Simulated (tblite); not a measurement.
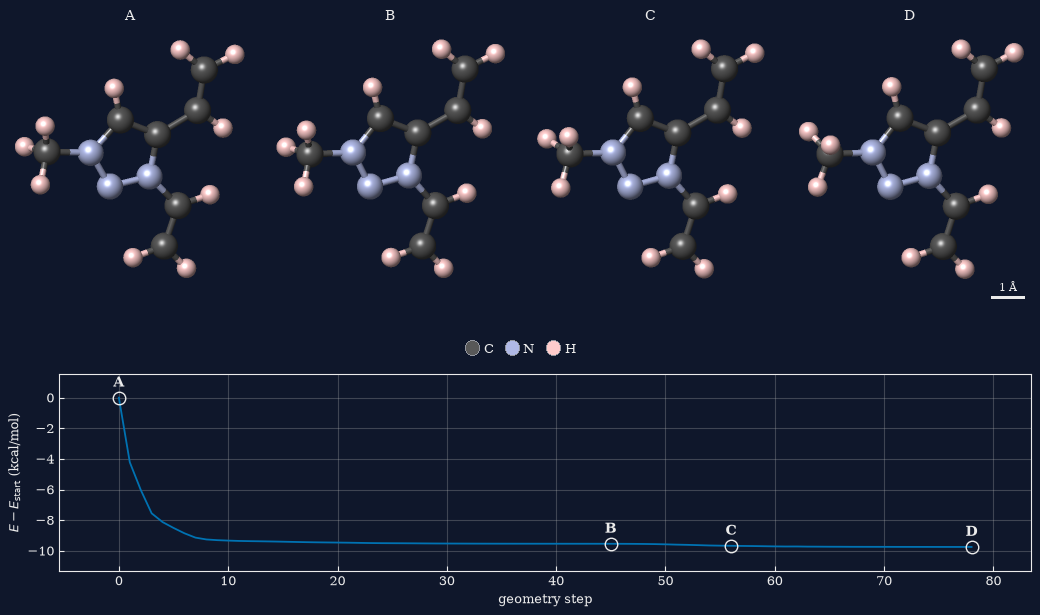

Frames of a relaxation of C₇H₁₀N₃ (charge +1), marked on the history of the run. Style: ball-and-stick. Shown at a tilt.

These are results of GFN2-xTB geometry optimisation, gas phase in tblite, not measurements. 

Describe the path.

After 78 geometry steps the energy has fallen by 9.75 kcal/mol. The atom that moves furthest after the best rigid fit is an H atom (0.64 Å). By element the largest moves are H 0.64 Å, C 0.13 Å, N 0.08 Å. Near-neighbour distances that change, for instance: N–N 1.338 → 1.296 Å, C–H 1.127 → 1.088 Å, C–N 1.428 → 1.401 Å, C–N 1.458 → 1.432 Å. Among the angles between lasting bonds that change: C–N–N 104.6° → 111.4°, C–N–N 127.1° → 120.7°, N–C–H 120.0° → 114.4°. Among other motions, torsion angles change about C–N by about 35°. Cost: 0.45 s on 1 thread of Arm Neoverse V2 (shared host). From step 0 to 45: an H atom moves most (0.17 Å), energy −9.54 kcal/mol. From step 45 to 56: an H atom moves most (0.28 Å), energy −0.13 kcal/mol. From step 56 to 78: H atoms move most (0.28 Å), energy −0.07 kcal/mol.
